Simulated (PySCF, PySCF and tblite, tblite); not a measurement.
# C₃H₆O: conformers and averaged spectra

Which conformers does C₃H₆O (`C=COC`) populate, and what do their averaged NMR parameters look like?

Computed with tblite 0.8.0 (tight binding) and PySCF 2.14.0 (DFT, with response routines of our own); each step states its level. Atoms count from 0 throughout.

## 1. The starting structure

10 atoms, charge 0, multiplicity 1; geometry from: MMFF94s geometry.

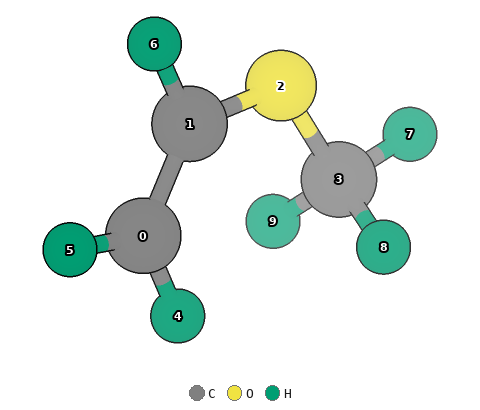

The starting geometry (carbon grey, oxygen yellow, hydrogen teal), atoms numbered.

## 2. GFN2-xTB relaxation, conformer 1

The job: settings as JSON, then the geometry in Å.

```
{"job": {"xc": "GFN2-xTB", "basis": "xTB", "kind": "relax"}, "charge": 0, "multiplicity": 1}
C      1.391200     0.271500    -0.697300
C      0.843800    -0.540300     0.206700
O     -0.451500    -0.712400     0.570300
C     -1.419800     0.098000    -0.125700
H      0.791200     0.947000    -1.296700
H      2.451600     0.281000    -0.856400
H      1.463100    -1.208800     0.809600
H     -2.402500    -0.154500     0.280800
H     -1.237000     1.152500     0.065700
H     -1.421300    -0.129300    -1.185700
```

On the command line:

```bash
$ OMP_NUM_THREADS=1 python ens_run.py task.json out
```

The driver reads the study from task.json and runs its stages one after another.

The program printed:

```text
step      E/eV     max force
  0    -367.51042    1.024
  1    -367.53458    0.317
  2    -367.53869    0.231
  3    -367.54185    0.205
  4    -367.54447    0.158
  5    -367.54628    0.105
  6    -367.54715    0.071
  7    -367.54738    0.033
  8    -367.54738    0.033
  9    -367.54742    0.026
 10    -367.54748    0.019
 11    -367.54751    0.016
 12    -367.54753    0.014
 13    -367.54754    0.013
 14    -367.54758    0.023
 15    -367.54763    0.028
 16    -367.54767    0.020
 17    -367.54769    0.011
 18    -367.54771    0.012
 19    -367.54772    0.010
 20    -367.54773    0.008
 21    -367.54773    0.005
 22    -367.54773    0.004
 23    -367.54773    0.004
```

The energy fell by 0.037 eV, and the atoms moved 0.02 Å (root mean square).

**GFN2-xTB relaxation, conformer 2**

The job: settings as JSON, then the geometry in Å.

```
{"job": {"xc": "GFN2-xTB", "basis": "xTB", "kind": "relax"}, "charge": 0, "multiplicity": 1}
C      1.952400    -0.134000    -0.061000
C      0.625900    -0.047500    -0.288000
O     -0.261500    -0.185700     0.744300
C     -1.610100    -0.304800     0.262700
H      2.328900    -0.309300     0.945700
H      2.648400    -0.020600    -0.874400
H      0.216200     0.133300    -1.264500
H     -1.916500     0.595500    -0.259400
H     -1.707500    -1.196000    -0.371000
H     -2.267300    -0.442800     1.143100
```

The program printed:

```text
step      E/eV     max force
  0    -367.37676    2.021
  1    -367.41569    1.472
  2    -367.43482    0.243
  3    -367.43795    0.189
  4    -367.44087    0.141
  5    -367.44217    0.113
  6    -367.44403    0.106
  7    -367.44475    0.077
  8    -367.44534    0.080
  9    -367.44587    0.077
 10    -367.44639    0.055
 11    -367.44679    0.057
 12    -367.44718    0.058
 13    -367.44762    0.071
 14    -367.44808    0.062
 15    -367.44840    0.044
 16    -367.44859    0.045
 17    -367.44876    0.043
 18    -367.44895    0.047
 19    -367.44915    0.039
 20    -367.44915    0.039
 21    -367.44925    0.030
 22    -367.44943    0.038
 23    -367.44949    0.029
 24    -367.44960    0.044
 25    -367.44970    0.031
 26    -367.44978    0.028
 27    -367.44989    0.026
 28    -367.44998    0.032
 29    -367.45006    0.024
 30    -367.45012    0.024
 31    -367.45021    0.026
 32    -367.45030    0.040
 33    -367.45039    0.037
 34    -367.45047    0.026
 35    -367.45057    0.035
 36    -367.45069    0.043
 37    -367.45080    0.035
 38    -367.45089    0.027
 39    -367.45097    0.025
 40    -367.45104    0.036
 41    -367.45110    0.028
 42    -367.45112    0.011
 43    -367.45113    0.006
 44    -367.45113    0.007
 45    -367.45114    0.007
 46    -367.45114    0.005
 47    -367.45114    0.006
 48    -367.45115    0.008
 49    -367.45116    0.015
 50    -367.45117    0.021
 51    -367.45119    0.018
 52    -367.45121    0.015
 53    -367.45122    0.016
 54    -367.45124    0.016
 55    -367.45126    0.029
 56    -367.45131    0.036
 57    -367.45136    0.028
 58    -367.45140    0.015
 59    -367.45142    0.017
 60    -367.45144    0.018
 61    -367.45147    0.025
 62    -367.45151    0.023
 63    -367.45154    0.012
 64    -367.45156    0.010
 65    -367.45157    0.010
 66    -367.45158    0.011
 67    -367.45159    0.011
 68    -367.45161    0.014
 69    -367.45163    0.016
 70    -367.45165    0.013
 71    -367.45167    0.010
 72    -367.45168    0.008
 73    -367.45169    0.005
 74    -367.45169    0.005
 75    -367.45169    0.002
```

Gain 0.075 eV; displacement 0.10 Å root mean square.

## 3. DFT optimisation, conformer 1: PBE0-D3(BJ)/def2-SVP

The job: settings as JSON, then the geometry in Å.

```
{"job": {"kind": "geom", "xc": "PBE0", "basis": "def2-SVP", "d3": "d3bj", "grid": 1, "maxiter": 40}, "charge": 0, "multiplicity": 1}
C      1.364742     0.269924    -0.690688
C      0.841567    -0.542967     0.213267
O     -0.458165    -0.699554     0.557517
C     -1.405527     0.092786    -0.118456
H      0.780212     0.940546    -1.293803
H      2.425890     0.281185    -0.851126
H      1.452804    -1.209376     0.807130
H     -2.375552    -0.175124     0.296366
H     -1.219277     1.159011     0.044982
H     -1.397811    -0.111778    -1.193799
```

The program printed:

```text
step   0  E = -192.74807316  max force = 0.018295
step   1  E = -192.74917714  max force = 0.001850
step   2  E = -192.74918132  max force = 0.000512
step   3  E = -192.74917473  max force = 0.001946
step   4  E = -192.74918818  max force = 0.000169
optimisation converged
```

It took 15 s on 1 thread of Intel Xeon Platinum 8175M at 2.50GHz, shared host; peak memory 0.36 GiB.

The energy fell by 0.030 eV, and the atoms moved 0.01 Å (root mean square).

## 4. DFT optimisation, conformer 2: PBE0-D3(BJ)/def2-SVP

The job: settings as JSON, then the geometry in Å.

```
{"job": {"kind": "geom", "xc": "PBE0", "basis": "def2-SVP", "d3": "d3bj", "grid": 1, "maxiter": 40}, "charge": 0, "multiplicity": 1}
C      1.947641    -0.099485    -0.048340
C      0.648248    -0.123390    -0.293757
O     -0.274633    -0.297018     0.689633
C     -1.617973    -0.299588     0.274129
H      2.327099    -0.217809     0.949804
H      2.654783     0.039036    -0.843070
H      0.252711    -0.005070    -1.297998
H     -1.894861     0.652955    -0.191237
H     -1.817179    -1.113001    -0.432484
H     -2.216953    -0.448381     1.170793
```

The program printed:

```text
step   0  E = -192.74376970  max force = 0.014311
step   1  E = -192.74480422  max force = 0.003579
step   2  E = -192.74480303  max force = 0.001525
step   3  E = -192.74482039  max force = 0.000705
step   4  E = -192.74482201  max force = 0.000248
optimisation converged
```

It took 12 s on 1 thread of Intel Xeon Platinum 8175M at 2.50GHz, shared host; peak memory 0.37 GiB.

The energy fell by 0.029 eV, and the atoms moved 0.02 Å (root mean square).

## 5. Shieldings, conformer 1: PBE0/pcSseg-1 in chloroform

The job: settings as JSON, then the geometry in Å.

```
{"job": {"xc": "PBE0", "basis": "pcSseg-1", "solvent": "chloroform", "kind": "nmr", "pop": true}, "charge": 0, "multiplicity": 1}
C      1.564289     0.347712    -0.849329
C      1.038708    -0.472138     0.068660
O     -0.250354    -0.615405     0.411076
C     -1.186338     0.178796    -0.262701
H      0.968866     1.030260    -1.457396
H      2.643394     0.340210    -1.004583
H      1.664700    -1.145339     0.662399
H     -2.173964    -0.072016     0.144397
H     -0.991183     1.254797    -0.105662
H     -1.179432    -0.022496    -1.348989
```

The program printed:

```text
coarse grid: 8064 points
cycle   1  E = -192.7901063766  dE =  3.954e-01  |g| = 4.666e-01  |ddm| = 2.598e+00
cycle   2  E = -192.7701384487  dE =  1.997e-02  |g| = 5.859e-01  |ddm| = 6.762e-01
cycle   3  E = -192.8320911771  dE = -6.195e-02  |g| = 7.362e-02  |ddm| = 3.909e-01
cycle   4  E = -192.8329577711  dE = -8.666e-04  |g| = 2.875e-02  |ddm| = 5.743e-02
cycle   5  E = -192.8331350154  dE = -1.772e-04  |g| = 9.029e-03  |ddm| = 2.512e-02
cycle   6  E = -192.8331535973  dE = -1.858e-05  |g| = 2.617e-03  |ddm| = 7.945e-03
cycle   7  E = -192.8331552298  dE = -1.633e-06  |g| = 1.893e-04  |ddm| = 1.945e-03
final grid: 77064 points
cycle   8  E = -192.8681376022  dE = -2.409e-05  |g| = 1.020e-02  |ddm| = 2.079e-02
cycle   9  E = -192.8681159988  dE =  2.160e-05  |g| = 1.508e-02  |ddm| = 1.367e-02
cycle  10  E = -192.8681570918  dE = -4.109e-05  |g| = 1.591e-03  |ddm| = 8.790e-03
cycle  11  E = -192.8681576776  dE = -5.857e-07  |g| = 1.837e-04  |ddm| = 1.305e-03
cycle  12  E = -192.8681576824  dE = -4.835e-09  |g| = 1.139e-04  |ddm| = 1.860e-04
cycle  13  E = -192.8681576855  dE = -3.113e-09  |g| = 1.745e-05  |ddm| = 8.414e-05
cycle  14  E = -192.8681576856  dE = -6.497e-11  |g| = 4.162e-06  |ddm| = 1.299e-05
converged SCF energy = -192.8681576856

GIAO shielding tensors (ppm)
atom      isotropic    diamagn.    paramagn.     s11        s22        s33       span
  0 C       98.016     258.352    -160.335      5.342    114.235    174.472    169.130
  1 C       23.728     250.826    -227.098    -87.807     54.226    104.766    192.573
  2 O      216.001     396.743    -180.742     84.842    238.253    324.910    240.068
  3 C      130.858     247.461    -116.603     99.784    115.332    177.457     77.673
  4 H       27.100      31.943      -4.843     24.646     25.145     31.507      6.861
  5 H       27.137      29.211      -2.074     25.826     25.928     29.656      3.830
  6 H       24.548      29.481      -4.933     21.386     25.307     26.951      5.566
  7 H       27.295      28.831      -1.536     23.479     25.899     32.507      9.028
  8 H       27.894      30.509      -2.615     25.155     25.463     33.064      7.910
  9 H       27.898      30.110      -2.213     25.165     25.455     33.073      7.908
```

Run time: 12 s. Hardware: 1 thread of Intel Xeon Platinum 8175M at 2.50GHz, shared host; peak memory 0.5 GiB.

This run: HOMO -6.73 eV, LUMO 0.93 eV; dipole 1.16 D.

Orbitals, density, ELF and potential are computed afterwards from the orbital file.

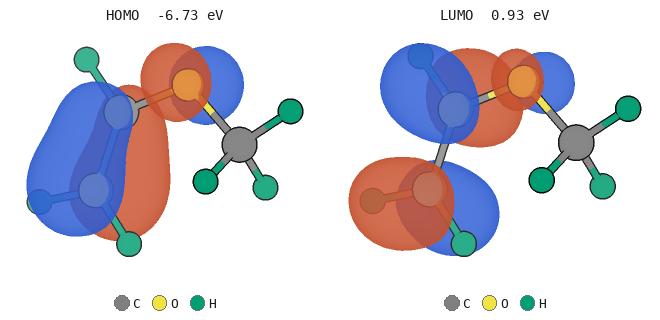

Frontier orbitals at PBE0/pcSseg-1; each surface holds 70 % of the orbital's density, blue and red mark the sign.

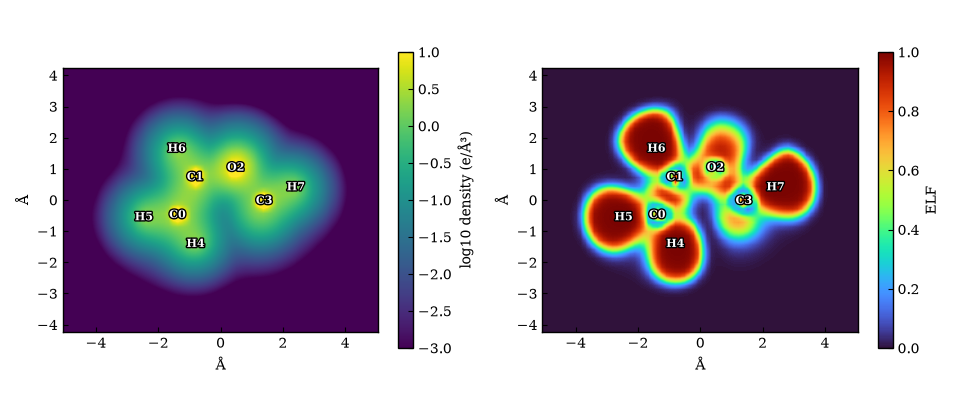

Density (left) and ELF (right) in a plane through or near 8 of the atoms.

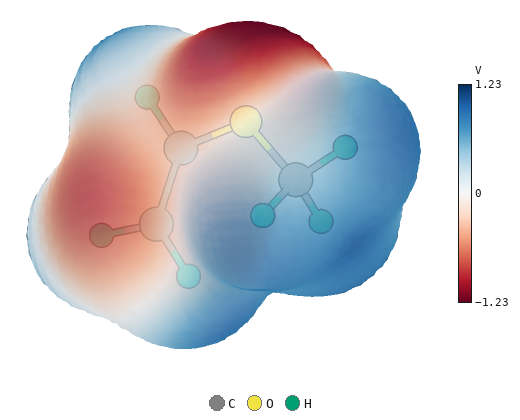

The potential that a unit positive charge feels on the 0.002 e/bohr³ surface, from -1.23 V near O2 to 0.95 V near H7.

## 6. Single-point energy, conformer 1: PBE0/def2-TZVP in chloroform

The job, as its differences from that of step 5:

```diff
@@ -1,2 +1,2 @@
-{"job": {"xc": "PBE0", "basis": "pcSseg-1", "solvent": "chloroform", "kind": "nmr", "pop": true}, "charge": 0, "multiplicity": 1}
+{"job": {"xc": "PBE0", "basis": "def2-TZVP", "solvent": "chloroform", "kind": "sp"}, "charge": 0, "multiplicity": 1}
 C      1.564289     0.347712    -0.849329
```

The program printed:

```text
coarse grid: 8064 points
cycle   1  E = -192.9243036564  dE =  3.885e-01  |g| = 4.870e-01  |ddm| = 2.164e+00
cycle   2  E = -192.8976739187  dE =  2.663e-02  |g| = 6.325e-01  |ddm| = 7.158e-01
cycle   3  E = -192.9694305977  dE = -7.176e-02  |g| = 8.347e-02  |ddm| = 4.330e-01
cycle   4  E = -192.9704948908  dE = -1.064e-03  |g| = 3.520e-02  |ddm| = 5.998e-02
cycle   5  E = -192.9707602869  dE = -2.654e-04  |g| = 1.018e-02  |ddm| = 2.606e-02
cycle   6  E = -192.9707836602  dE = -2.337e-05  |g| = 2.905e-03  |ddm| = 7.581e-03
cycle   7  E = -192.9707856482  dE = -1.988e-06  |g| = 2.720e-04  |ddm| = 2.096e-03
final grid: 77064 points
cycle   8  E = -192.9643288390  dE = -5.349e-05  |g| = 9.786e-03  |ddm| = 5.141e-02
cycle   9  E = -192.9643101858  dE =  1.865e-05  |g| = 1.419e-02  |ddm| = 1.191e-02
cycle  10  E = -192.9643463584  dE = -3.617e-05  |g| = 1.714e-03  |ddm| = 7.353e-03
cycle  11  E = -192.9643469917  dE = -6.333e-07  |g| = 2.640e-04  |ddm| = 1.342e-03
cycle  12  E = -192.9643470050  dE = -1.333e-08  |g| = 1.271e-04  |ddm| = 2.614e-04
cycle  13  E = -192.9643470087  dE = -3.666e-09  |g| = 2.968e-05  |ddm| = 8.957e-05
cycle  14  E = -192.9643470089  dE = -1.976e-10  |g| = 3.918e-06  |ddm| = 2.110e-05
converged SCF energy = -192.9643470089
```

It took 7.6 s on 1 thread of Intel Xeon Platinum 8175M at 2.50GHz, shared host; peak memory 0.71 GiB.

In short: HOMO -6.73 eV, LUMO 0.83 eV; dipole 1.06 D.

## 7. Shieldings, conformer 2: PBE0/pcSseg-1 in chloroform

The job: settings as JSON, then the geometry in Å.

```
{"job": {"xc": "PBE0", "basis": "pcSseg-1", "solvent": "chloroform", "kind": "nmr", "pop": false}, "charge": 0, "multiplicity": 1}
C      1.960492    -0.043825    -0.201375
C      0.652372    -0.057612    -0.462168
O     -0.284591    -0.216770     0.491154
C     -1.615279    -0.225540     0.054865
H      2.333145    -0.166160     0.817770
H      2.672863     0.091646    -1.014986
H      0.270522     0.063990    -1.485871
H     -1.897097     0.728458    -0.426819
H     -1.811326    -1.051020    -0.653404
H     -2.247932    -0.368991     0.940493
```

The program printed:

```text
coarse grid: 8064 points
cycle   1  E = -192.7832892210  dE =  3.910e-01  |g| = 4.872e-01  |ddm| = 2.617e+00
cycle   2  E = -192.7580340365  dE =  2.526e-02  |g| = 6.227e-01  |ddm| = 7.294e-01
cycle   3  E = -192.8292921021  dE = -7.126e-02  |g| = 6.910e-02  |ddm| = 4.184e-01
cycle   4  E = -192.8300758276  dE = -7.837e-04  |g| = 2.537e-02  |ddm| = 5.155e-02
cycle   5  E = -192.8302083469  dE = -1.325e-04  |g| = 9.479e-03  |ddm| = 2.260e-02
cycle   6  E = -192.8302291960  dE = -2.085e-05  |g| = 2.343e-03  |ddm| = 8.041e-03
cycle   7  E = -192.8302305012  dE = -1.305e-06  |g| = 2.330e-04  |ddm| = 1.850e-03
final grid: 77064 points
cycle   8  E = -192.8647842606  dE = -1.408e-05  |g| = 9.719e-03  |ddm| = 1.560e-02
cycle   9  E = -192.8647668946  dE =  1.737e-05  |g| = 1.400e-02  |ddm| = 1.252e-02
cycle  10  E = -192.8648018931  dE = -3.500e-05  |g| = 1.483e-03  |ddm| = 7.870e-03
cycle  11  E = -192.8648023948  dE = -5.017e-07  |g| = 1.649e-04  |ddm| = 1.164e-03
cycle  12  E = -192.8648023988  dE = -4.023e-09  |g| = 9.930e-05  |ddm| = 1.717e-04
cycle  13  E = -192.8648024013  dE = -2.478e-09  |g| = 9.860e-06  |ddm| = 7.326e-05
cycle  14  E = -192.8648024013  dE = -1.836e-11  |g| = 3.972e-06  |ddm| = 8.946e-06
converged SCF energy = -192.8648024013

GIAO shielding tensors (ppm)
atom      isotropic    diamagn.    paramagn.     s11        s22        s33       span
  0 C       93.064     255.231    -162.167     -6.923    123.757    162.356    169.279
  1 C       23.295     255.003    -231.708    -80.856     58.858     91.883    172.739
  2 O      235.430     397.721    -162.291    119.278    292.207    294.804    175.526
  3 C      126.071     244.790    -118.720     93.580    101.449    183.184     89.604
  4 H       26.772      30.510      -3.738     24.176     25.209     30.931      6.755
  5 H       27.049      29.152      -2.103     25.165     25.919     30.063      4.897
  6 H       24.993      31.260      -6.267     23.094     23.953     27.932      4.839
  7 H       27.718      28.993      -1.275     24.402     25.636     33.116      8.713
  8 H       27.730      28.697      -0.967     24.419     25.645     33.127      8.707
  9 H       27.540      28.267      -0.727     23.979     25.692     32.950      8.970
```

It took 8.1 s on 1 thread of Intel Xeon Platinum 8175M at 2.50GHz, shared host; peak memory 0.49 GiB.

In short: HOMO -6.56 eV, LUMO 0.71 eV; dipole 2.25 D.

## 8. Single-point energy, conformer 2: PBE0/def2-TZVP in chloroform

The job, as its differences from that of step 7:

```diff
@@ -1,2 +1,2 @@
-{"job": {"xc": "PBE0", "basis": "pcSseg-1", "solvent": "chloroform", "kind": "nmr", "pop": false}, "charge": 0, "multiplicity": 1}
+{"job": {"xc": "PBE0", "basis": "def2-TZVP", "solvent": "chloroform", "kind": "sp"}, "charge": 0, "multiplicity": 1}
 C      1.960492    -0.043825    -0.201375
```

The program printed:

```text
coarse grid: 8064 points
cycle   1  E = -192.9181336384  dE =  3.838e-01  |g| = 5.065e-01  |ddm| = 2.162e+00
cycle   2  E = -192.8853590295  dE =  3.277e-02  |g| = 6.703e-01  |ddm| = 8.131e-01
cycle   3  E = -192.9673256637  dE = -8.197e-02  |g| = 7.840e-02  |ddm| = 5.031e-01
cycle   4  E = -192.9682669625  dE = -9.413e-04  |g| = 3.267e-02  |ddm| = 5.537e-02
cycle   5  E = -192.9684875009  dE = -2.205e-04  |g| = 1.106e-02  |ddm| = 2.474e-02
cycle   6  E = -192.9685160887  dE = -2.859e-05  |g| = 2.461e-03  |ddm| = 8.092e-03
cycle   7  E = -192.9685175043  dE = -1.416e-06  |g| = 3.154e-04  |ddm| = 1.980e-03
final grid: 77064 points
cycle   8  E = -192.9613242009  dE = -3.646e-05  |g| = 9.036e-03  |ddm| = 4.754e-02
cycle   9  E = -192.9613103244  dE =  1.388e-05  |g| = 1.273e-02  |ddm| = 1.071e-02
cycle  10  E = -192.9613391774  dE = -2.885e-05  |g| = 1.574e-03  |ddm| = 6.718e-03
cycle  11  E = -192.9613397063  dE = -5.289e-07  |g| = 1.962e-04  |ddm| = 1.249e-03
cycle  12  E = -192.9613397113  dE = -4.992e-09  |g| = 1.358e-04  |ddm| = 1.986e-04
cycle  13  E = -192.9613397158  dE = -4.500e-09  |g| = 1.286e-05  |ddm| = 8.540e-05
cycle  14  E = -192.9613397158  dE = -3.399e-11  |g| = 3.322e-06  |ddm| = 1.085e-05
converged SCF energy = -192.9613397158
```

It took 7.1 s on 1 thread of Intel Xeon Platinum 8175M at 2.50GHz, shared host; peak memory 0.69 GiB.

This run: HOMO -6.58 eV, LUMO 0.60 eV; dipole 2.09 D.

## 9. Couplings, conformer 1: B3LYP/pcJ-1

The job: settings as JSON, then the geometry in Å.

```
{"job": {"xc": "B3LYP", "basis": "pcJ-1", "kind": "j"}, "charge": 0, "multiplicity": 1}
C      1.564289     0.347712    -0.849329
C      1.038708    -0.472138     0.068660
O     -0.250354    -0.615405     0.411076
C     -1.186338     0.178796    -0.262701
H      0.968866     1.030260    -1.457396
H      2.643394     0.340210    -1.004583
H      1.664700    -1.145339     0.662399
H     -2.173964    -0.072016     0.144397
H     -0.991183     1.254797    -0.105662
H     -1.179432    -0.022496    -1.348989
```

The program printed:

```text
coarse grid: 8064 points
cycle   1  E = -193.0286703820  dE =  3.595e-01  |g| = 5.459e-01  |ddm| = 2.377e+00
cycle   2  E = -192.9790314324  dE =  4.964e-02  |g| = 7.664e-01  |ddm| = 9.144e-01
cycle   3  E = -193.0833328679  dE = -1.043e-01  |g| = 1.107e-01  |ddm| = 5.698e-01
cycle   4  E = -193.0851142536  dE = -1.781e-03  |g| = 5.212e-02  |ddm| = 9.659e-02
cycle   5  E = -193.0856899417  dE = -5.757e-04  |g| = 1.614e-02  |ddm| = 4.520e-02
cycle   6  E = -193.0857528313  dE = -6.289e-05  |g| = 3.786e-03  |ddm| = 1.443e-02
cycle   7  E = -193.0857561513  dE = -3.320e-06  |g| = 3.177e-04  |ddm| = 2.792e-03
final grid: 77064 points
cycle   8  E = -193.1285959333  dE = -1.039e-04  |g| = 6.017e-03  |ddm| = 1.775e-02
cycle   9  E = -193.1285905724  dE =  5.361e-06  |g| = 7.913e-03  |ddm| = 7.750e-03
cycle  10  E = -193.1286026096  dE = -1.204e-05  |g| = 1.577e-03  |ddm| = 4.942e-03
cycle  11  E = -193.1286030500  dE = -4.404e-07  |g| = 5.740e-04  |ddm| = 1.634e-03
cycle  12  E = -193.1286031236  dE = -7.364e-08  |g| = 1.322e-04  |ddm| = 4.785e-04
cycle  13  E = -193.1286031275  dE = -3.857e-09  |g| = 2.489e-05  |ddm| = 9.426e-05
cycle  14  E = -193.1286031276  dE = -1.381e-10  |g| = 4.873e-06  |ddm| = 1.949e-05
converged SCF energy = -193.1286031276

Indirect spin-spin couplings (Hz)
  i      j    bonds     total        FC       PSO       DSO        SD
  0 C    1 C    1     84.955    93.446    -8.676     0.185         -
  0 C    2 O    2      5.207     2.295     2.863     0.049         -
  0 C    3 C    3      6.653     6.715    -0.054    -0.008         -
  0 C    4 H    1    165.743   164.171     0.929     0.644         -
  0 C    5 H    1    173.906   172.409     0.919     0.578         -
  0 C    6 H    2     10.030    11.228    -0.660    -0.539         -
  0 C    7 H    4      0.485     0.629     0.304    -0.448         -
  0 C    8 H    4      0.665     0.745    -0.170     0.091         -
  0 C    9 H    4      0.667     0.746    -0.169     0.090         -
  1 C    2 O    1     27.746    22.527     5.336    -0.117         -
  1 C    3 C    2     -2.704    -2.284    -0.346    -0.074         -
  1 C    4 H    2     -4.207    -2.571    -1.191    -0.446         -
  1 C    5 H    2      6.476     8.078    -1.217    -0.385         -
  1 C    6 H    1    190.662   189.787    -0.068     0.944         -
  1 C    7 H    3     11.711    11.865     0.518    -0.672         -
  1 C    8 H    3      1.541     1.773    -0.105    -0.127         -
  1 C    9 H    3      1.545     1.776    -0.104    -0.126         -
  2 O    3 C    1     22.914    23.173    -0.156    -0.104         -
  2 O    4 H    3     -3.359    -3.771     0.299     0.114         -
  2 O    5 H    3     -4.102    -4.821     0.404     0.315         -
  2 O    6 H    2    -26.536   -26.894     0.220     0.138         -
  2 O    7 H    2    -15.206   -14.725    -0.575     0.095         -
  2 O    8 H    2     -2.215    -1.584    -0.796     0.164         -
  2 O    9 H    2     -2.216    -1.585    -0.795     0.164         -
  3 C    4 H    4      0.491     0.471    -0.229     0.249         -
  3 C    5 H    4      0.914     0.954     0.367    -0.407         -
  3 C    6 H    3      9.009     9.116     0.588    -0.695         -
  3 C    7 H    1    152.917   151.951     0.270     0.695         -
  3 C    8 H    1    146.019   144.997     0.271     0.751         -
  3 C    9 H    1    146.006   144.984     0.271     0.751         -
  4 H    5 H    2     -2.022    -2.359     3.767    -3.430         -
  4 H    6 H    3     15.704    16.139     2.816    -3.251         -
  4 H    8 H    5     -0.410    -0.491    -1.654     1.736         -
  4 H    9 H    5     -0.407    -0.487    -1.644     1.724         -
  5 H    6 H    3      8.009     8.370     0.231    -0.592         -
  5 H    7 H    5     -0.269    -0.113     1.615    -1.771         -
  5 H    8 H    5     -0.424    -0.319     1.119    -1.224         -
  5 H    9 H    5     -0.424    -0.319     1.119    -1.224         -
  6 H    7 H    4     -0.370    -0.247     2.015    -2.138         -
  6 H    8 H    4     -0.917    -0.712     1.847    -2.052         -
  6 H    9 H    4     -0.918    -0.713     1.844    -2.048         -
  7 H    8 H    2    -11.916   -11.886     2.549    -2.579         -
  7 H    9 H    2    -11.929   -11.899     2.549    -2.578         -
  8 H    9 H    2    -10.667   -10.691     2.375    -2.351         -
```

It took 12 s on 1 thread of Intel Xeon Platinum 8175M at 2.50GHz, shared host; peak memory 0.78 GiB.

Key values: HOMO -6.45 eV, LUMO 0.73 eV; dipole 0.98 D.

(Continued in part 2 of 2.)
